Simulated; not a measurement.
# Calculations on CH₄Cl₂FGa

### Relaxation

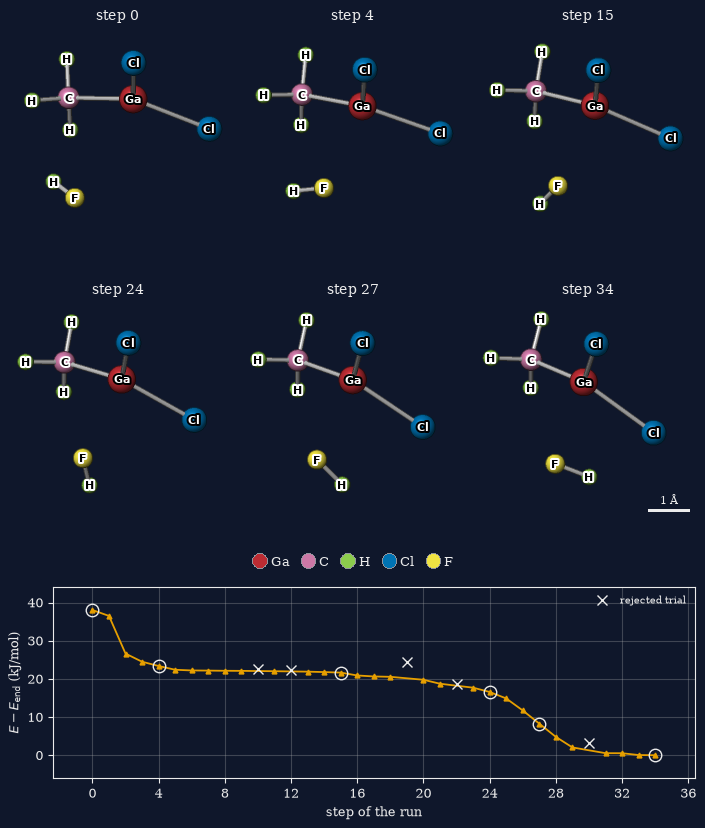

Frames of a relaxation of CH4Cl2FGa, marked on the history of the run. Style: ball-and-stick. Shown at a tilt.

The run was meant to prepare an end point of a later path (reaction) calculation, from a guessed geometry; whether the relaxed structure still is that end point isn't judged here.

Computed with RKS B3LYP/def2-SVP.

The input:
```yaml
crystal:
  periodic: [false, false, false]
  atoms:
    - { symbol: Ga, position_ang: [0.008895, 0.204946, 0.149373] }
    - { symbol: C, position_ang: [0.005459, 0.14483, 2.125134] }
    - { symbol: H, position_ang: [-0.960666, -0.225145, 2.502792] }
    - { symbol: H, position_ang: [0.844315, -0.46726, 2.492384] }
    - { symbol: H, position_ang: [0.146315, 1.163924, 2.518857] }
    - { symbol: Cl, position_ang: [1.850731, 0.197827, -0.978507] }
    - { symbol: Cl, position_ang: [-1.797708, 0.490991, -0.997557] }
    - { symbol: F, position_ang: [-0.272014, -2.552874, 0.973744] }
    - { symbol: H, position_ang: [-0.257627, -2.13154, 1.79828] }
basis:
  gaussian: { orbitals: def2-SVP }
hamiltonian:
  xc: b3lyp
relax:
  f_tol: 0.03
  max_steps: 50
```

Launched with:
```bash
dft run input.yaml --threads 4 --pin off --max-ram 5120MiB --backend cpu --events-out ev --progress --plain --runs-dir out
```

> What happens along the run?

Over 29 accepted moves (34 points after the start) the energy falls by 38.1 kJ/mol. Largest force component: 0.25 eV/Å at the start, 0.022 eV/Å at the end. The line search rejected the trial steps at points 10, 12, 19, 22, 30 of the run, counted from 0. The forces were under the threshold at step 8 (counted from 0), but the run went on from there. The atom that moves furthest after the best rigid fit is H9 (1.81 Å). Largest moves by element: H 1.81 Å, Cl 0.99 Å, Ga 0.53 Å, C 0.41 Å, F 0.38 Å. Some distances before and after: Ga1–F8 2.892 → 2.246 Å, Ga1–Cl7 2.159 → 2.239 Å, F8–H9 0.926 → 0.955 Å, Ga1–C2 1.977 → 1.955 Å. Among the angles between lasting bonds that change: Cl6–Ga1–Cl7 115.9° → 111.8°, C2–Ga1–Cl6 121.6° → 125.4°, C2–Ga1–Cl7 122.2° → 120.2°. From step 0 to 4: F8 moves most (0.45 Å), energy −14.7 kJ/mol. From step 4 to 15: H9 moves most (0.43 Å), energy −1.73 kJ/mol. From step 15 to 24: H9 moves most (0.50 Å), energy −5.07 kJ/mol. From step 24 to 27: H9 moves most (0.44 Å), energy −8.30 kJ/mol. From step 27 to 34: H9 moves most (0.33 Å), energy −8.27 kJ/mol.

```tsv
step	E − E(0), kJ/mol	largest force component, eV/Å	note
0	0.00	0.2528	
1	-1.55	2.0189	
2	-11.42	1.1283	
3	-13.56	0.4853	
4	-14.68	0.1194	
5	-15.66	0.0917	
6	-15.84	0.0853	
7	-15.88	0.0719	
8	-15.93	0.0098	
9	-15.95	0.0853	
10	-15.53	0.7237	rejected
11	-16.04	0.0647	
13	-16.16	0.0573	
14	-16.27	0.2094	
15	-16.41	0.3836	
16	-17.16	0.1621	
18	-17.51	0.0738	
19	-13.66	1.9865	rejected
20	-18.28	0.1607	
21	-19.32	0.2087	
23	-20.36	0.2062	
24	-21.48	0.3521	
25	-23.18	0.6657	
26	-26.33	0.3995	
28	-33.25	1.2847	
29	-36.01	0.2477	
30	-34.92	0.4856	rejected
31	-37.52	0.4980	
33	-38.01	0.0460	
34	-38.06	0.0219
```

### Relaxation

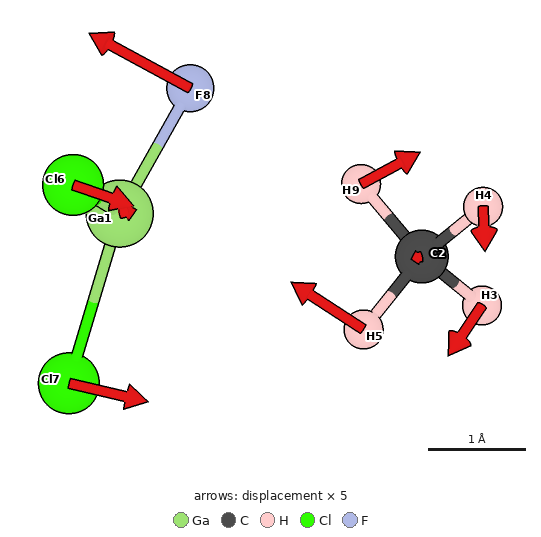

This is a relaxation of CH$_{4}$Cl$_{2}$FGa. The starting structure is drawn; red arrows show the displacements, magnified 5 times. The two geometries are superimposed by the best rigid fit.

Style: ball-and-stick. Shown from a free direction.

The run was meant to prepare an end point of a later path (reaction) calculation, from a guessed geometry; whether the relaxed structure still is that end point isn't judged here.

The calculation used RKS B3LYP/def2-SVP.

Input
```yaml
crystal:
  periodic: [false, false, false]
  atoms:
    - { symbol: Ga, position_ang: [-0.056696, -0.553743, -0.55396] }
    - { symbol: C, position_ang: [-0.044912, -0.233652, 2.607814] }
    - { symbol: H, position_ang: [-0.949116, -0.197657, 3.231988] }
    - { symbol: H, position_ang: [0.844036, -0.366242, 3.240812] }
    - { symbol: H, position_ang: [0.048445, 0.721753, 2.065513] }
    - { symbol: Cl, position_ang: [1.883179, 0.221038, -0.978826] }
    - { symbol: Cl, position_ang: [-1.856895, 0.486921, -1.02318] }
    - { symbol: F, position_ang: [-0.179141, -2.155584, 0.074555] }
    - { symbol: H, position_ang: [-0.121201, -1.097134, 1.919784] }
basis:
  gaussian: { orbitals: def2-SVP }
hamiltonian:
  xc: b3lyp
relax:
  f_tol: 0.03
  max_steps: 50
output:
  orbitals: {}
```

Command:
```bash
dft run input.yaml --threads 4 --pin off --max-ram 5120MiB --backend cpu --events-out ev --progress --plain --runs-dir out
```

What did the optimiser do to the structure, and how much energy did it gain?

The largest move after the best rigid fit is that of F8, 0.25 Å. Largest moves by element: F 0.25 Å, H 0.18 Å, Cl 0.17 Å, Ga 0.04 Å, C 0.03 Å. Some distances before and after: Ga1–F8 1.725 → 1.749 Å, C2–H9 1.107 → 1.101 Å. Over 7 accepted moves (8 points after the start) the energy falls by 1.04 kcal/mol. Largest force component: 0.83 eV/Å at the start, 0.019 eV/Å at the end. The line search rejected the trial step at point 2 of the run, counted from 0.

### Path

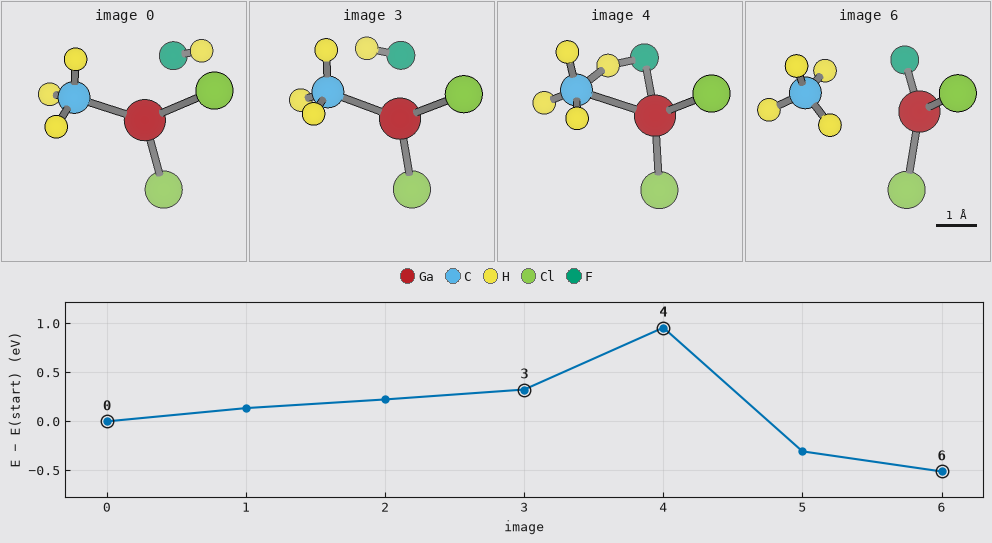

NEB run on CH$_{4}$Cl$_{2}$FGa. Images are numbered from 0 (start) to 6 (end). Style: ball-and-stick. Shown at a tilt.

These are results of RKS B3LYP/def2-SVP, not measurements. Set-up: 5 movable images; climbing image; force threshold 0.03 eV/Å; iteration limit 60; starting path through a guess of the saddle point.

Q: Read off the barrier and say what moves.

A: Breaking: F–H (0.95 → 2.44 Å), C–Ga (1.95 → 3.12 Å). Forming: C–H (3.67 → 1.10 Å), F–Ga (2.25 → 1.75 Å). The highest point, image 4, lies 0.96 eV above the start and 1.47 eV above the end; the end is at −0.51 eV relative to the start. The band converged in 12 iterations. The largest component of the band force went from 74 to 0.019 eV/Å. The climbing image converged on the top of the path. Its vibrational analysis gives 2 imaginary modes over 30i cm⁻¹, so it isn't confirmed as a transition state.

Wall-clock times: B3LYP/def2-SVP relaxation (2 runs, 9 atoms), 15 to 56 s each; B3LYP/def2-SVP vibrational analysis, 59 s; B3LYP/def2-SVP path search (9 atoms), 96 s. They ran on 4 threads of Intel Xeon Platinum 8488C (Sapphire Rapids). The times give a sense of scale, and aren't a controlled comparison. The hosts were shared, so the times are rough. The program was a development build.
